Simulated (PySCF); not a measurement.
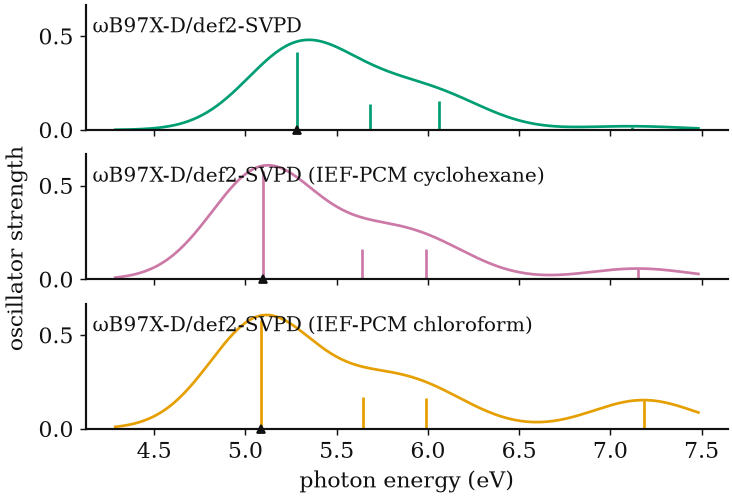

Vertical TDDFT spectra of C₇H₁₀, SMILES C=CC(=C)/C=C/C at one geometry and several levels (PySCF 2.14.0, at a PBE0-D3(BJ)/def2-SVP geometry (no frequency check)); sticks with Gaussians of 1/e half-width 0.40 eV, the triangle marks S1, which has the same leading orbital pair at all these levels. Only the lowest states were computed, so the high end is incomplete.

### Order the levels by their S1 energy.

From lowest to highest: ωB97X-D/def2-SVPD (IEF-PCM chloroform) 5.09 eV, ωB97X-D/def2-SVPD (IEF-PCM cyclohexane) 5.09 eV, ωB97X-D/def2-SVPD 5.28 eV; a spread of 0.19 eV.

Caveats, for all or some of the runs: core orbitals are frozen in the response; one conformer of a flexible molecule.

Time and hardware: 3 timed runs behind this (TDDFT wB97X-D/def2-SVPD; inputs of 17 atoms) took 38 to 56 s of wall time each, on one thread of Arm Neoverse V1. The hosts were shared with other jobs, which can slow a run.
